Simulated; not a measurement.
GaNH$_{2}$ClF (charge −1): single-point calculation

The run: single-point calculation of GaNH$_{2}$ClF, charge −1, multiplicity 2. Method and program: MP2/def2-SVP, UHF.

The geometry was optimised with wB97X-V/def2-SVP.

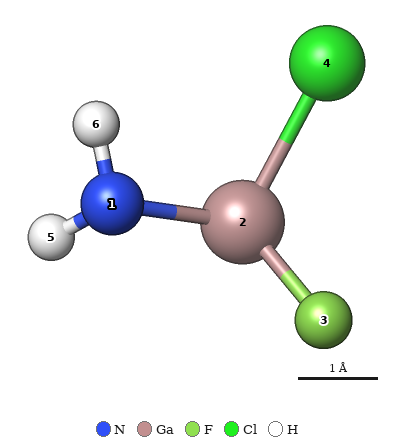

The structure (ball-and-stick view, seen at a tilt; atoms are numbered from 1 in the order of the input). Sticks mark near contacts. Bond lengths as drawn: Cl–Ga 2.30 Å, F–Ga 1.81 Å, Ga–N 1.92 Å and H–N 1.02 Å.

### Input file
```yaml
basis:
  gaussian: {orbitals: def2-SVP}
crystal:
  periodic: [false, false, false]
  atoms:
    - symbol: N
      position_ang: [0.022206, 1.070614, -0.087726]
    - symbol: Ga
      position_ang: [0.066327, -0.733085, 0.571870]
    - symbol: F
      position_ang: [1.782772, -1.296021, 0.724492]
    - symbol: Cl
      position_ang: [-0.849384, -1.948466, -1.152647]
    - symbol: H
      position_ang: [-0.234346, 1.718465, 0.660915]
    - symbol: H
      position_ang: [-0.745474, 1.124693, -0.763104]
total_charge: -1
magnetization: {spin_polarized: true, initial_magnetization: 1}
correlation: {method: mp2, frozen_orbitals: {Cl: 5, F: 1, Ga: 9, H: 0, "N": 1}}
```

Command:
```bash
dft run in.yaml --threads 1 --pin off --max-ram 3480MiB --events-out events.jsonl --progress --plain --runs-dir runs
```

### What the program printed
```
Functional definition: HF
  name "HF"
  exchange = exact_x
  correlation = 0
852 factors; integrals over basis functions are off by at most 9.3e-4 eV
mean field evaluation 1: about -69044.7737 eV, gradient 1.7e1 eV
mean field evaluation 2: about -69044.8191 eV, gradient 1.7e1 eV
mean field evaluation 4: about -69046.6336 eV, gradient 2.4e0 eV
mean field evaluation 8: about -69046.7180 eV, gradient 3.8e-1 eV
mean field evaluation 16: about -69046.7220 eV, gradient 2.9e-6 eV
mean field -69046.72203314 eV, -2537.4202331687 hartree, gradient 2.9e-6 eV, S^2 0.754658; 0 other end points of the search recorded, 0 dependent functions left out
16 core orbitals not correlated: weight in the atoms' cores, before any rotation towards them, 1.000 or more for the frozen orbitals, at most 0.000 for the correlated occupied ones
reference -69046.72203314 eV, -2537.4202331687 hartree; 18, 17 occupied and 54, 55 virtual orbitals, 852 factors
second order -18.96836429 eV of doubles, -0.00000000 eV of singles
Total energy: -69065.69039742 eV, -2538.1173076990 hartree
```

### Key numbers

| quantity | value |
| --- | --- |
| outcome | converged |
| total energy | −2538.117308 hartree |
| SCF energy | −2537.420233 hartree |
| MP2 energy | −2538.117308 hartree |
| correlation energy | −0.697075 hartree |
| basis functions | 88 |
| ⟨S²⟩ | 0.755 |
| SCF solution under orbital rotations | stable |
| hardware | 1 thread of Arm Neoverse V2, 24 GiB of memory available, shared host |
| wall time | 1.8 s |
| peak memory | 0.2 GiB |
